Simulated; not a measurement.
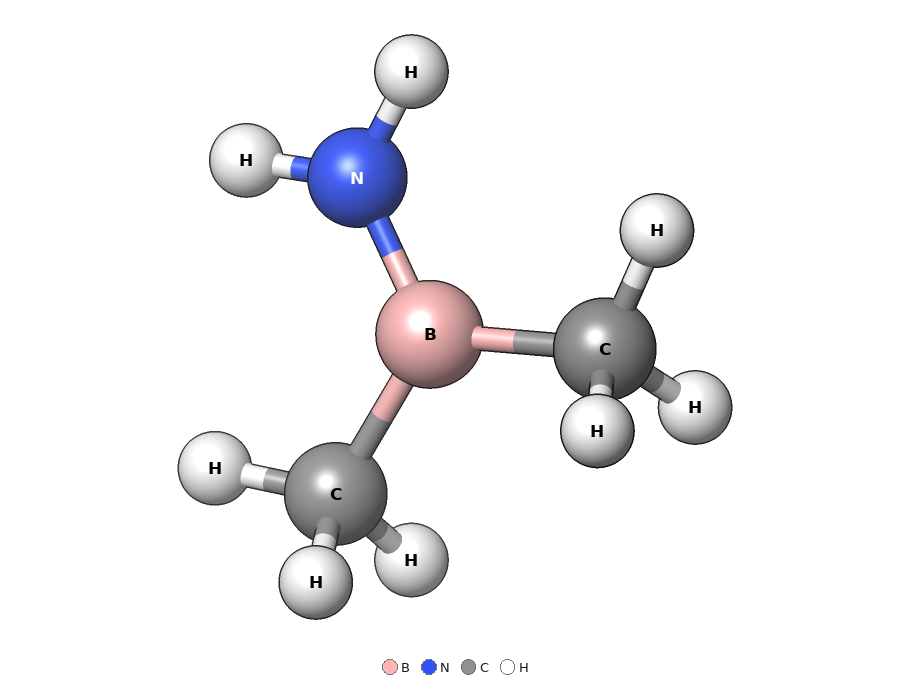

Rendered structure (ball-and-stick style).

Computed geometry: PBE0-D4/def2-TZVP optimisation.

Describe the molecule.

Formula C₂H₈BN. Coordination: 1 B trigonal planar; 1 N trigonal planar; 2 C tetrahedral.

The parts below concern this one geometry. Atoms keep their numbers from picture to picture.

**Dipole moment**

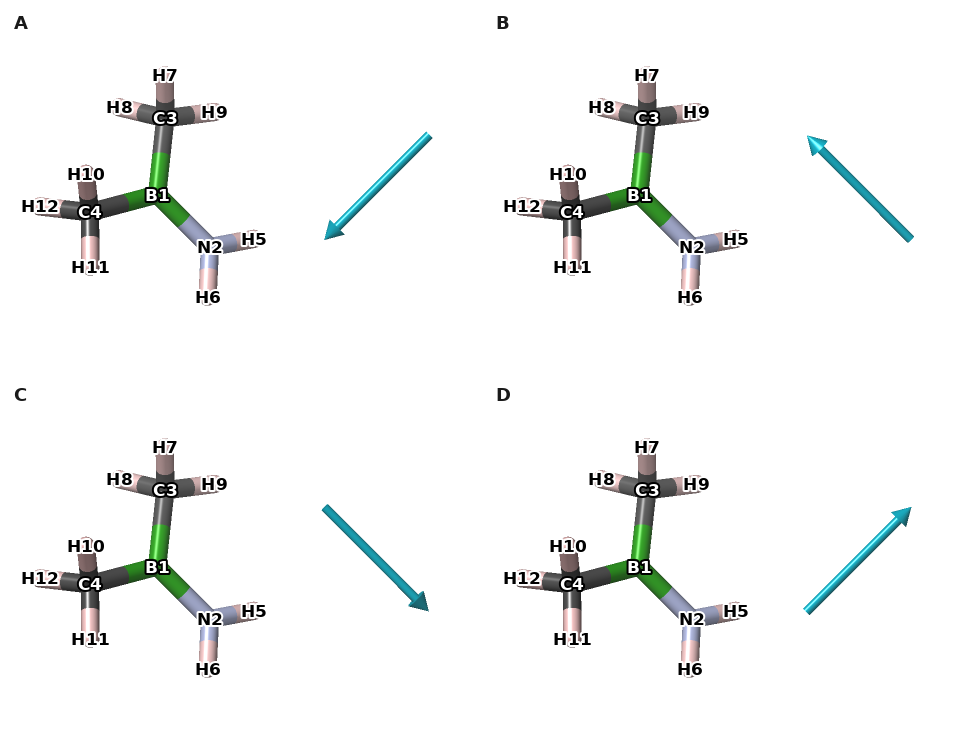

The same molecule four times, each with an arrow. Level of theory: RKS PBE0-D4/def2-TZVP.

> Which arrow points along the dipole moment, from the negative to the positive end?

C. The dipole moment is 1.26 D; it points from the side of H7, H8, H10, H12 to the side of H5, H6 (the outermost atoms at the two ends).

**Charges**

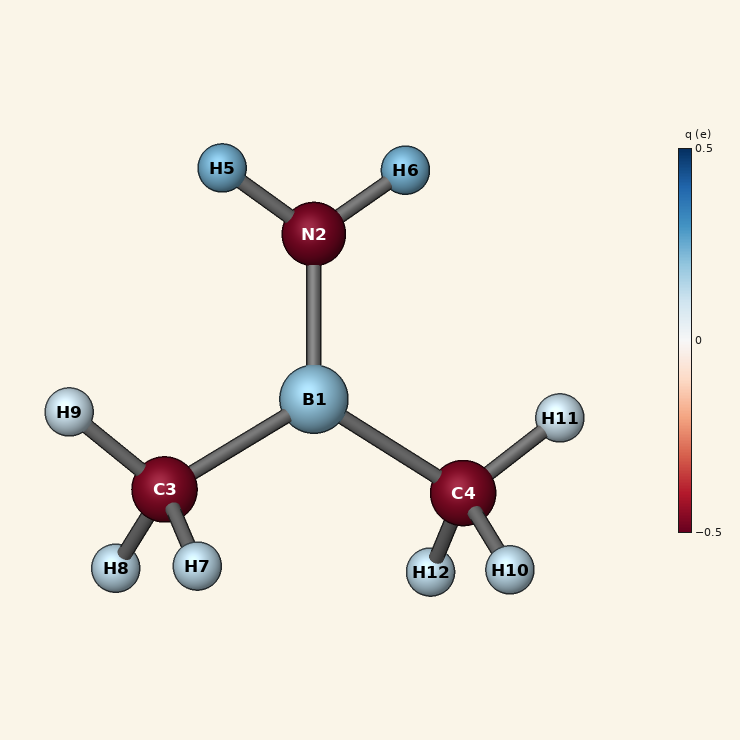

Atoms are coloured by their Mulliken charges. Properties computed with RKS PBE0-D4/def2-TZVP.

Give the Mulliken charges atom by atom.

| atom | value (e) |
| --- | --- |
| B1 | 0.20 |
| N2 | −0.48 |
| C3 | −0.46 |
| C4 | −0.46 |
| H5 | 0.23 |
| H6 | 0.23 |
| H7 | 0.13 |
| H8 | 0.13 |
| H9 | 0.11 |
| H10 | 0.13 |
| H11 | 0.11 |
| H12 | 0.13 |

**Electronic properties**

Level of theory: RKS BHLYP-D4/def2-TZVPP.

> Estimate the dispersion correction.

−19.1 kJ/mol.

Mulliken values depend strongly on the basis set and can even reverse the polarity of a bond.

Wall-clock times with 12 atoms in the input: BHLYP-D4/def2-TZVPP, 3.9 s; PBE0-D4/def2-TZVP relaxation, 20 s; PBE0-D4/def2-TZVP vibrational analysis, 3.2 min. They ran on 4 threads of Intel Xeon at 2.5 GHz. Launch command: `dft run in.yaml --threads 4 --pin off --events-out ev --progress --plain --max-ram 9574MiB`. This isn't a like-for-like benchmark. The hosts were shared, and the program was a development build.
